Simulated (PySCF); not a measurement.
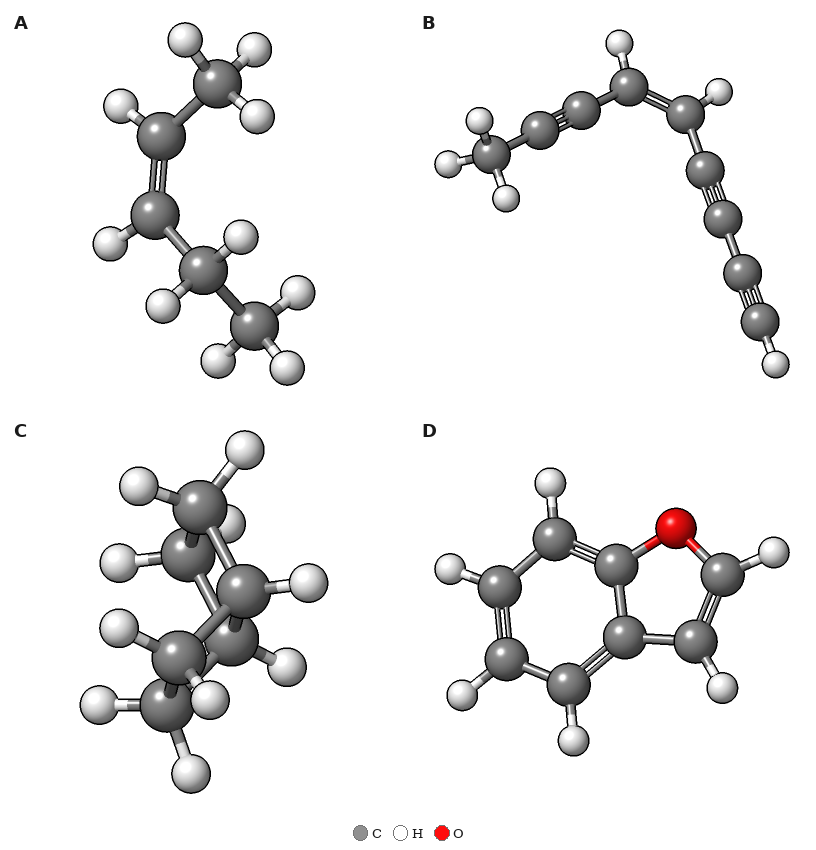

Source: calculation with PySCF.

```xyz
15
charge 0, multiplicity 1
C    -2.0983   -0.5391    0.3984
C    -1.3837    0.6743   -0.1007
C    -0.1181    0.7579   -0.5304
C     0.9026   -0.3359   -0.5986
C     2.0723   -0.1090    0.3563
H    -2.9864   -0.7550   -0.2191
H    -1.4656   -1.4372    0.4026
H    -2.4664   -0.3820    1.4260
H    -1.9779    1.5962   -0.1134
H     0.2366    1.7448   -0.8543
H     1.2905   -0.3945   -1.6313
H     0.4399   -1.3137   -0.3941
H     1.7305   -0.0977    1.4026
H     2.8327   -0.8984    0.2542
H     2.5654    0.8567    0.1612
```

> Which panel shows the molecule in this file?

A. The file holds C5H10, `C/C=C\CC`.

Time and hardware: 4 timed runs behind this (inputs of 15 to 16 atoms) took 14 to 55 s of wall time each, on one thread (processor not recorded).
